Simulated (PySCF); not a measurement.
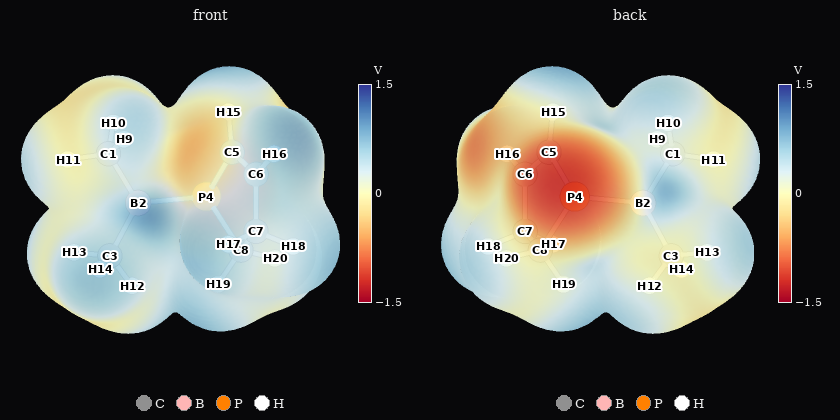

The picture shows: C$_{6}$H$_{12}$BP (SMILES CB(C)P1C=CCC1). The electrostatic potential painted on the density surface at 0.002 e/bohr³, seen from the front and from behind; red is negative and blue positive.

Geometry: GFN2-xTB.

All numbers below come from PBE0/pcSseg-1, SCF density, gas phase, non-relativistic (PySCF).

| atom | x (Å) | y (Å) | z (Å) |
| --- | --- | --- | --- |
| C | 2.1631 | -1.0391 | 0.2673 |
| B | 1.3336 | 0.2246 | -0.1838 |
| C | 1.7138 | 1.6603 | 0.3449 |
| P | -0.0056 | 0.0216 | -1.5157 |
| C | -0.7993 | -1.5234 | -0.9836 |
| C | -1.8776 | -1.3474 | -0.2333 |
| C | -2.2312 | 0.0687 | 0.1128 |
| C | -1.4654 | 0.9907 | -0.8407 |
| H | 1.5328 | -1.7242 | 0.8363 |
| H | 2.5096 | -1.6092 | -0.5949 |
| H | 3.0300 | -0.8071 | 0.8829 |
| H | 1.1929 | 2.4753 | -0.1547 |
| H | 2.7834 | 1.8468 | 0.2516 |
| H | 1.4913 | 1.7359 | 1.4101 |
| H | -0.4121 | -2.4801 | -1.2929 |
| H | -2.4786 | -2.1519 | 0.1641 |
| H | -1.9398 | 0.2581 | 1.1522 |
| H | -3.3080 | 0.2365 | 0.0402 |
| H | -1.1414 | 1.9135 | -0.3612 |
| H | -2.0966 | 1.2608 | -1.6914 |

Q: Which sites attract a positive test charge, and which a negative one?

A: A positive charge is drawn to the negative regions and a negative charge to the positive ones. The most negative region (about −1.2 V, or −28 kcal/mol for a unit charge) lies over P4, the most positive (about +0.8 V, or +18 kcal/mol for a unit charge) over B2, H15 and H16.

Run time: the PBE0/pcSseg-1 NMR shielding run behind this (20 atoms in its input) took 37 s of wall time on one thread of Arm Neoverse V2, with a peak memory of 0.92 GiB. The host was shared with other jobs.
